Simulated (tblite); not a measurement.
# Geometry relaxation, with input and output: C₄H₇NPSi₂ (part 1 of 2)

System: C₄H₇NPSi₂, multiplicity 2.
Method: GFN2-xTB geometry optimisation, gas phase (tblite 0.8.0).

It belongs to a series of runs on one base structure; here: H removed from Si.

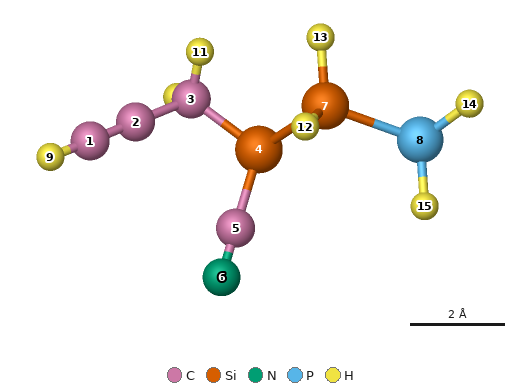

**Figure 1.** The input geometry (ball-and-stick view, seen at a tilt; atoms are numbered from 1 in the order of the input).

## The input
```
{"job": {"kind": "relax", "xc": "GFN2-xTB", "basis": "xTB"}, "charge": 0, "multiplicity": 2}
C     -3.059200     1.573500     0.567000
C     -2.241200     1.321400    -0.298300
C     -1.234200     1.010200    -1.339400
Si    -0.278000    -0.486500    -0.886400
C     -1.199100    -1.564600     0.262000
N     -1.766100    -2.246300     0.968800
Si     1.755100     0.035600    -0.113100
P      3.110300    -1.630300    -0.616300
H     -3.772800     1.803100     1.314200
H     -1.801400     0.912000    -2.288400
H     -0.567800     1.890200    -1.356300
H      1.618100     0.199100     1.362100
H      2.195300     1.309800    -0.687700
H      4.499100    -1.303400    -0.533800
H      2.737400    -2.815800     0.118100
```

The first line tells a small driver script what to run in tblite; the rest is the geometry in Å.

Command:
```bash
OMP_NUM_THREADS=1 python <driver script> task.json out
```

## Log
```
step      E/eV     max force
  0    -566.06816    2.907
  1    -566.18951    5.067
  2    -566.51037    1.551
  3    -566.56408    4.707
  4    -566.78585    1.444
  5    -566.90558    0.800
  6    -566.94875    0.754
  7    -566.96953    0.400
  8    -566.98536    0.390
  9    -566.99598    0.373
 10    -567.01026    0.390
 11    -567.02232    0.293
 12    -567.03340    0.301
 13    -567.04387    0.322
 14    -567.05564    0.398
 15    -567.06513    0.329
 16    -567.07054    0.196
 17    -567.07349    0.147
 18    -567.07589    0.178
 19    -567.07854    0.198
 20    -567.08098    0.157
 21    -567.08284    0.127
 22    -567.08447    0.129
 23    -567.08628    0.120
 24    -567.08788    0.097
 25    -567.08893    0.070
 26    -567.08973    0.084
 27    -567.09080    0.093
 28    -567.09253    0.151
 29    -567.09481    0.178
 30    -567.09674    0.128
 31    -567.09774    0.058
 32    -567.09824    0.067
 33    -567.09877    0.079
 34    -567.09952    0.119
 35    -567.10044    0.124
 36    -567.10136    0.085
 37    -567.10211    0.074
 38    -567.10271    0.064
 39    -567.10327    0.067
 40    -567.10386    0.074
 41    -567.10448    0.081
 42    -567.10502    0.075
 43    -567.10544    0.047
 44    -567.10583    0.048
 45    -567.10628    0.058
 46    -567.10678    0.083
 47    -567.10729    0.076
 48    -567.10773    0.045
 49    -567.10802    0.034
 50    -567.10819    0.032
 51    -567.10833    0.038
 52    -567.10853    0.046
 53    -567.10887    0.055
 54    -567.10941    0.066
 55    -567.11000    0.074
 56    -567.11043    0.065
 57    -567.11075    0.065
 58    -567.11114    0.055
 59    -567.11177    0.070
 60    -567.11290    0.085
 61    -567.11375    0.097
 62    -567.11438    0.062
 63    -567.11492    0.051
 64    -567.11566    0.083
 65    -567.11658    0.093
 66    -567.11747    0.172
 67    -567.11811    0.086
 68    -567.11920    0.154
 69    -567.12087    0.183
 70    -567.12260    0.080
 71    -567.12359    0.086
 72    -567.12490    0.166
 73    -567.12626    0.200
 74    -567.12863    0.220
 75    -567.13145    0.146
 76    -567.13296    0.211
 77    -567.13299    0.360
 78    -567.13452    0.078
 79    -567.13495    0.071
 80    -567.13644    0.183
 81    -567.13742    0.096
 82    -567.13836    0.126
 83    -567.13927    0.081
 84    -567.14048    0.087
 85    -567.14266    0.142
 86    -567.14587    0.195
 87    -567.14851    0.197
 88    -567.15049    0.193
 89    -567.15278    0.118
 90    -567.15392    0.082
 91    -567.15577    0.112
 92    -567.15722    0.087
 93    -567.15972    0.095
 94    -567.16139    0.121
 95    -567.16168    0.111
 96    -567.16229    0.033
 97    -567.16247    0.044
 98    -567.16269    0.034
 99    -567.16281    0.036
100    -567.16303    0.039
101    -567.16318    0.030
102    -567.16334    0.033
103    -567.16347    0.034
104    -567.16359    0.063
105    -567.16378    0.035
106    -567.16409    0.080
107    -567.16443    0.104
108    -567.16480    0.050
109    -567.16527    0.099
110    -567.16572    0.077
111    -567.16621    0.065
112    -567.16669    0.045
113    -567.16702    0.063
114    -567.16726    0.053
115    -567.16747    0.038
116    -567.16769    0.048
117    -567.16798    0.072
118    -567.16832    0.056
119    -567.16858    0.044
120    -567.16875    0.027
121    -567.16893    0.045
122    -567.16907    0.040
123    -567.16918    0.024
124    -567.16928    0.024
125    -567.16937    0.026
126    -567.16946    0.026
127    -567.16953    0.021
128    -567.16957    0.013
129    -567.16960    0.011
130    -567.16962    0.014
131    -567.16963    0.009
```

## Trajectory as extended XYZ (Å, eV, eV/Å), 15 of the 132 frames kept, from step=0 to step=131
```
15
Properties=species:S:1:pos:R:3:forces:R:3 step=0 energy=-566.06816
C    -3.0592    1.5735    0.5670    1.2850  -0.3860  -1.3380
C    -2.2412    1.3214   -0.2983   -0.9040   0.2350   0.9440
C    -1.2342    1.0102   -1.3394   -2.1740   1.9160   0.2280
Si   -0.2780   -0.4865   -0.8864    0.7260  -1.5160  -0.4660
C    -1.1991   -1.5646    0.2620    0.6380   1.1560  -1.0240
N    -1.7661   -2.2463    0.9688   -1.1410  -1.5200   1.4340
Si    1.7551    0.0356   -0.1131    0.8210   0.0440   1.3460
P     3.1103   -1.6303   -0.6163   -0.0110  -0.6900  -1.4550
H    -3.7728    1.8031    1.3142    0.2620  -0.0950  -0.2840
H    -1.8014    0.9120   -2.2884    0.4420   0.2400   0.3450
H    -0.5678    1.8902   -1.3563   -0.2040  -0.2920  -0.3890
H     1.6181    0.1991    1.3621    0.2000   0.1860  -0.2220
H     2.1953    1.3098   -0.6877    0.2080  -0.1270  -0.0160
H     4.4991   -1.3034   -0.5338   -1.0230  -0.4640   0.8750
H     2.7374   -2.8158    0.1181    0.8750   1.3130   0.0210
15
Properties=species:S:1:pos:R:3:forces:R:3 step=9 energy=-566.99598
C    -3.0529    1.5744    0.5618   -0.1510   0.0380   0.1610
C    -2.2593    1.3318   -0.3006    0.1060  -0.0570  -0.0840
C    -1.2905    1.0381   -1.3301   -0.1080   0.0600   0.0820
Si   -0.2529   -0.5443   -0.9172   -0.0720   0.2220  -0.1900
C    -1.2410   -1.5628    0.2642    0.0220   0.1030  -0.1090
N    -1.7802   -2.2793    0.9817   -0.1960  -0.2440   0.2030
Si    1.8093   -0.0237   -0.0501    0.0750  -0.0080   0.0600
P     3.0845   -1.6838   -0.8718   -0.0840   0.0940  -0.0010
H    -3.7629    1.7919    1.3094    0.1380  -0.0470  -0.1370
H    -1.8071    0.9611   -2.2869   -0.0550  -0.0640  -0.0400
H    -0.5991    1.8819   -1.4073    0.0300  -0.0260  -0.0130
H     1.7027    0.2329    1.4028    0.2940  -0.1010  -0.1340
H     2.2493    1.2456   -0.6622    0.0820  -0.1500   0.0470
H     4.3209   -1.3664   -0.3635    0.0780   0.2290   0.0760
H     2.8748   -2.5895    0.1421   -0.1580  -0.0490   0.0780
15
Properties=species:S:1:pos:R:3:forces:R:3 step=19 energy=-567.07854
C    -3.0569    1.5698    0.5681    0.0380  -0.0080  -0.0380
C    -2.2699    1.3481   -0.3063   -0.0010  -0.0210   0.0140
C    -1.3225    1.0508   -1.3476    0.0110   0.0020  -0.0530
Si   -0.2833   -0.5260   -0.9124   -0.0410   0.1900  -0.0400
C    -1.2864   -1.5674    0.2489   -0.0010  -0.0250   0.0150
N    -1.8116   -2.3037    0.9602   -0.0620  -0.0240  -0.0130
Si    1.7999   -0.0516   -0.0579    0.1210   0.0160  -0.0070
P     3.0979   -1.6852   -0.8671   -0.0610   0.0570  -0.0170
H    -3.7549    1.7785    1.3191   -0.0470   0.0160   0.0650
H    -1.8561    0.9594   -2.2969    0.0030  -0.0630   0.0330
H    -0.6235    1.8863   -1.4492   -0.0130  -0.0140  -0.0040
H     1.9556    0.1526    1.3931    0.0290  -0.0340  -0.0260
H     2.3355    1.1791   -0.6634   -0.0540   0.0050  -0.0300
H     4.2568   -1.2293   -0.2796    0.0190  -0.0330   0.0630
H     2.8150   -2.5533    0.1634    0.0590  -0.0630   0.0390
15
Properties=species:S:1:pos:R:3:forces:R:3 step=28 energy=-567.09253
C    -3.0624    1.5743    0.5782    0.0620  -0.0130  -0.0630
C    -2.2841    1.3583   -0.3057   -0.0190   0.0210   0.0100
C    -1.3416    1.0637   -1.3520    0.0440  -0.0650  -0.0310
Si   -0.2759   -0.4817   -0.8762   -0.0300   0.0760  -0.0920
C    -1.2888   -1.5585    0.2390   -0.0690  -0.0400   0.0360
N    -1.8521   -2.3081    0.9070   -0.0140  -0.0030  -0.0280
Si    1.8224   -0.0440   -0.0587    0.1450  -0.0390   0.0120
P     3.1164   -1.6959   -0.8532   -0.0260   0.0790   0.0150
H    -3.7527    1.7754    1.3376   -0.0610   0.0220   0.0740
H    -1.8797    0.9162   -2.2931    0.0260   0.0230   0.0740
H    -0.6570    1.9084   -1.4811   -0.0810  -0.0300  -0.0270
H     2.0353    0.1272    1.3883    0.0080   0.0460  -0.0200
H     2.3182    1.1898   -0.6974   -0.0080  -0.0530   0.0270
H     4.2564   -1.2382   -0.2303    0.0460  -0.0160   0.0030
H     2.8412   -2.5787    0.1700   -0.0220  -0.0080   0.0100
15
Properties=species:S:1:pos:R:3:forces:R:3 step=37 energy=-567.10211
C    -3.0695    1.5846    0.5980    0.0430  -0.0140  -0.0390
C    -2.2960    1.3591   -0.2885    0.0040   0.0320  -0.0190
C    -1.3640    1.0598   -1.3471    0.0150  -0.0300  -0.0040
Si   -0.2559   -0.4527   -0.8546   -0.0290   0.0290  -0.0410
C    -1.3174   -1.5483    0.2015    0.0110  -0.0330   0.0200
N    -1.9065   -2.3110    0.8316   -0.0050   0.0230  -0.0440
Si    1.8595   -0.0486   -0.0423    0.0000   0.0310   0.0050
P     3.1557   -1.6929   -0.8348   -0.0240  -0.0050  -0.0200
H    -3.7570    1.7876    1.3633    0.0130   0.0040  -0.0030
H    -1.9178    0.8723   -2.2713   -0.0170  -0.0330   0.0640
H    -0.7173    1.9226   -1.5323   -0.0220  -0.0260   0.0590
H     2.1080    0.1705    1.3921   -0.0050   0.0150   0.0070
H     2.3260    1.1732   -0.7173    0.0310   0.0120  -0.0100
H     4.3024   -1.2779   -0.1909   -0.0090   0.0110   0.0140
H     2.8453   -2.5905    0.1653   -0.0070  -0.0160   0.0100
15
Properties=species:S:1:pos:R:3:forces:R:3 step=47 energy=-567.10729
C    -3.0636    1.5910    0.6151    0.0310  -0.0020  -0.0190
C    -2.2922    1.3550   -0.2701    0.0070  -0.0110   0.0130
C    -1.3745    1.0412   -1.3364    0.0010  -0.0070   0.0070
Si   -0.2300   -0.4468   -0.8554   -0.0660   0.0370  -0.0110
C    -1.3111   -1.5577    0.1655   -0.0230  -0.0330   0.0110
N    -1.9533   -2.3086    0.7564    0.0300   0.0100  -0.0290
Si    1.8770   -0.0246   -0.0357    0.0260  -0.0050  -0.0250
P     3.1528   -1.6877   -0.8213    0.0100  -0.0210   0.0040
H    -3.7482    1.8091    1.3788    0.0150   0.0010   0.0040
H    -1.9543    0.8226   -2.2377    0.0410   0.0090   0.0250
H    -0.7458    1.9115   -1.5447   -0.0290  -0.0270  -0.0130
H     2.1347    0.2214    1.3913   -0.0070   0.0060   0.0410
H     2.3754    1.1708   -0.7337   -0.0050   0.0310  -0.0190
H     4.2985   -1.2908   -0.1636   -0.0120   0.0000   0.0020
H     2.8301   -2.5984    0.1639   -0.0190   0.0120   0.0090
15
Properties=species:S:1:pos:R:3:forces:R:3 step=56 energy=-567.11043
C    -3.0371    1.6012    0.6386    0.0110  -0.0060  -0.0040
C    -2.2785    1.3467   -0.2518   -0.0260   0.0130  -0.0080
C    -1.3785    1.0279   -1.3300    0.0050  -0.0010  -0.0020
Si   -0.2146   -0.4361   -0.8404   -0.0320   0.0120  -0.0550
C    -1.3157   -1.5744    0.1237    0.0370  -0.0140   0.0170
N    -1.9658   -2.3441    0.6806   -0.0110  -0.0290  -0.0040
Si    1.8984    0.0009   -0.0473   -0.0300   0.0150   0.0110
P     3.1470   -1.6941   -0.8055   -0.0120   0.0170   0.0150
H    -3.7134    1.8279    1.4060   -0.0010   0.0070   0.0370
H    -1.9685    0.7793   -2.2156    0.0020   0.0170   0.0080
H    -0.7749    1.9067   -1.5662    0.0220  -0.0070  -0.0280
H     2.1351    0.2604    1.3834    0.0150   0.0040  -0.0030
H     2.3962    1.1903   -0.7586   -0.0070  -0.0060  -0.0030
H     4.2856   -1.3053   -0.1326    0.0160  -0.0260   0.0130
H     2.7802   -2.5794    0.1880    0.0090   0.0030   0.0070
15
Properties=species:S:1:pos:R:3:forces:R:3 step=66 energy=-567.11747
C    -2.9573    1.6255    0.7074    0.0090   0.0100   0.0060
C    -2.2502    1.3683   -0.2239   -0.0230  -0.0560  -0.0300
C    -1.4061    1.0103   -1.3352    0.0240  -0.0080   0.0220
Si   -0.2070   -0.4259   -0.8475    0.0220   0.0540  -0.0660
C    -1.2859   -1.6522    0.0275    0.0670   0.1110  -0.0790
N    -1.9513   -2.4701    0.4872   -0.0640  -0.1350   0.0860
Si    1.8996    0.0657   -0.0655    0.0010  -0.0130   0.0130
P     3.1146   -1.6897   -0.7354   -0.0070  -0.0130  -0.0100
H    -3.5882    1.8687    1.5085    0.0100   0.0100   0.0110
H    -2.0295    0.7218   -2.1845   -0.0410   0.0180   0.0360
H    -0.8195    1.8797   -1.6359    0.0370   0.0290  -0.0260
H     2.1517    0.3686    1.3531   -0.0060   0.0280   0.0240
H     2.4116    1.2221   -0.8195   -0.0240  -0.0190  -0.0110
H     4.2568   -1.3693   -0.0330   -0.0150   0.0350   0.0180
H     2.6564   -2.5155    0.2691    0.0100  -0.0530   0.0080
```

Timing: the GFN2-xTB geometry optimisation behind this (15 atoms in its input) took 3.9 s (wall time) on one thread of Intel Xeon at 2.5 GHz, with a peak memory of 0.18 GiB. The host was shared with other jobs.
